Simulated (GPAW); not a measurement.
# Polarising 2H-WTe2 monolayer with a field along the normal

The dipole of the cell at several fields, atoms fixed. What does the strongest field give, and what length does the slope stand for?

Set-up. GPAW 26.7.0, plane waves (400 eV), PAW setups, PBE, 9×9 mesh, a dipole layer in the vacuum; geometry relaxed without an applied field with GPAW. The cell's area is 10.91 Å², and e/ε0 = 180.95 V Å.

What came out, but for one run:

```
field (V/Å)  dipole (e Å)
       −0.2       −0.0759
       −0.1       −0.0379
      −0.05       −0.0190
       0.05        0.0190
        0.1        0.0379
        0.2        0.0759
        0.3             ?
```

To predict: What is the dipole at 0.3 V/Å?

A: A line through the 6 points has the slope α = 0.379 e Å per V/Å and the intercept p₀ = 0.0000 e Å (r.m.s. residual 3.1e−05). At 0.3 V/Å it gives p = 0.0000 + 0.379 × 0.3 = 0.1138 e Å; the run gives 0.1138 e Å, so the response stays linear to 0.0 % of the induced part. Dividing by ε0 and the area: α/(ε0 A) = 0.379 × 180.95 / 10.91 = 6.29 Å, against 3.62 Å between the outer nuclei. For a gapped layer this length is t(1 − 1/ε), so it fixes ε only once a thickness t is chosen.

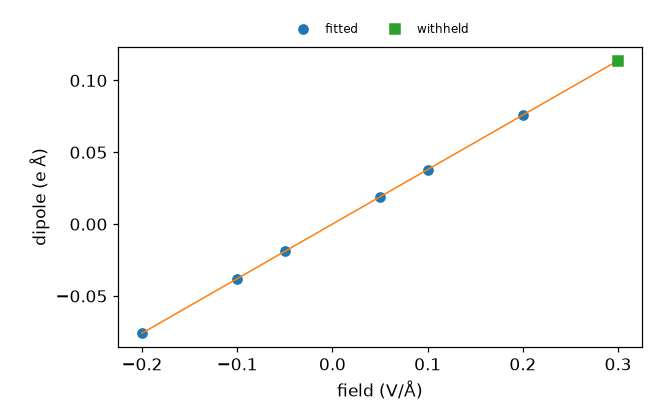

The line and the withheld run.

**Limits.** This is the electronic response alone; ions that move would add to it in polar layers. No run was spin-polarised, so magnetic states weren't tested. Spin-orbit coupling is left out, which matters for the heavier atoms here.

Wall times in the study that this comes from, which may hold more runs than are used here (GPAW, PBE, Te2W, 3 atoms, k-mesh 9×9), all on 1 thread of Arm Neoverse V2, shared host:

| run | cutoff | runs | wall time |
| --- | --- | --- | --- |
| relaxation | 600 eV | 1 | 3.2 min |
| whole script | 400 eV | 8 | 19 to 79 s each |

[Logs are printed without paths, hosts, clocks, repeated set-up lines and the standing remarks that a program may print on its own settings, such as how far it seeks lower states.]
